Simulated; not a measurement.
# Band structure of Hf₂CO₂ MXene 3 layers

Hf₂CO₂ MXene 3 layers, with a = 3.323 Å in the plane. The bands below were calculated with the PBE functional (a plane-wave cutoff of 420 eV and 18 × 18 × 1 k-points). Zero is the top of the valence band.

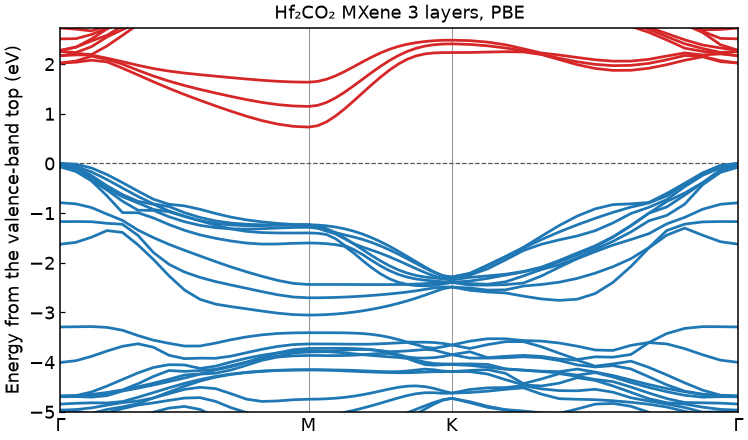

On the lines shown, the highest filled state is at Γ, the lowest empty one at M. That makes an indirect gap of 0.73 eV. Vertical transitions start at 1.97 eV, at M. The top valence bands (9 of them) reach down to −3.1 eV. Spin–orbit coupling is left out.

```
point  highest filled (eV)  lowest empty (eV)  difference (eV)
    Γ                 0.00               2.02             2.02
    M                −1.24               0.73             1.97
    K                −2.29               2.23             4.52
```

Measured cost: 87 s on 4 threads of Intel Xeon Platinum 8488C (Sapphire Rapids), shared host (SCF, bands and DOS, PBE-D3(BJ), Hf2CO2, 15 atoms, k-mesh 18×18×1, cutoff 420 eV).
